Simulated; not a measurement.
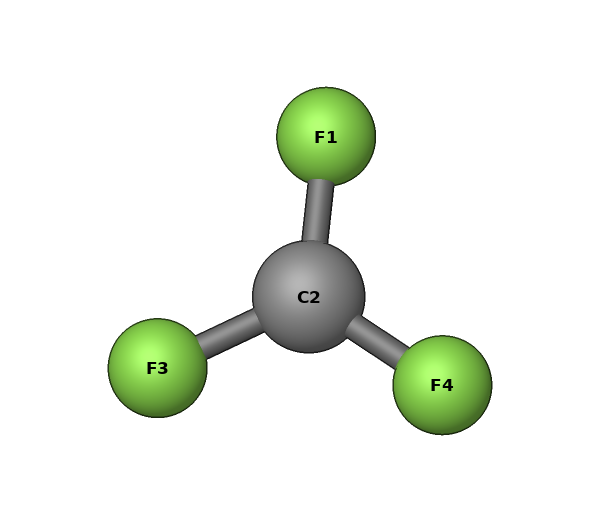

The questions are on Mulliken charges. Charge +1, singlet. The computed structure is the end point of a PBE0-D4/def2-TZVP optimisation. No frequency run is at hand to confirm it as a minimum. Level of theory: RKS PBE0-D4/def2-TZVP.

Give the Mulliken charges atom by atom.

```
atom  value (e)
  F1       0.10
  C2       0.70
  F3       0.10
  F4       0.10
```

Mulliken values depend strongly on the basis set and can even reverse the polarity of a bond.

Timing: the PBE0-D4/def2-TZVP relaxation behind this (4 atoms in its input) needed 9 s on 2 threads of Arm Neoverse V1. The host was shared with other jobs. The program was a development build.
